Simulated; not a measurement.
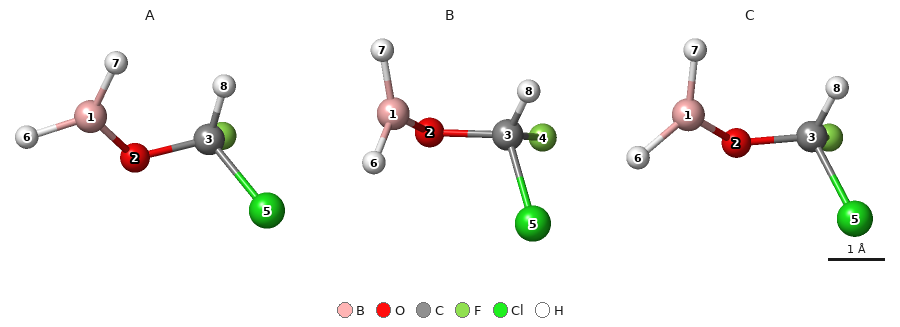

3 geometries from one relaxation of CH₃BClFO, in shuffled order. The picture is a ball-and-stick view, seen at a tilt.

The run was meant to prepare an end point of a later path (torsion) calculation, from a guessed geometry; whether the relaxed structure still is that end point isn't judged here.

All numbers below come from RKS PBE0/cc-pVDZ. Settings: no spin polarisation; force threshold 0.015 eV/Å; at most 40 steps.

### Put them in the order of the run, from the start to the converged end.

B, C, A. They are steps 0, 5, 13, at +97.8 kJ/mol, +33.6 kJ/mol relative to the last. After 11 accepted moves (13 points after the start) the energy has fallen by 97.8 kJ/mol. Largest force component: 4.8 eV/Å at the start, 0.003 eV/Å at the end. The line search rejected the trial steps at points 9, 12 of the run, counted from 0. H6 moves most after the best rigid fit: 1.16 Å. Largest moves by element: H 1.16 Å, Cl 0.65 Å, O 0.64 Å, F 0.37 Å, B 0.09 Å, C 0.09 Å. Among the contacts that change: C3–F4 1.398 → 1.342 Å, B1–O2 1.414 → 1.361 Å, C3–H8 1.051 → 1.100 Å, O2–C3 1.415 → 1.376 Å. Among the angles between lasting bonds that change: B1–O2–C3 108.4° → 120.9°, H6–B1–H7 115.3° → 124.4°, O2–B1–H6 121.2° → 115.9°. Among other motions, groups turn about B1–O2 by about 90°, O2–C3 by about 35°.

Cost: the PBE0/cc-pVDZ relaxation behind this (8 atoms in its input) took 86 s of wall time on one thread of Intel Xeon Platinum 8488C (Sapphire Rapids), with a peak memory of 0.19 GiB. Launch command: `dft run input.yaml --threads 1 --pin off --max-ram 2048MiB --backend cpu --events-out ev --progress --plain --runs-dir out`. The host was shared, so the time is rough. The program was a development build.
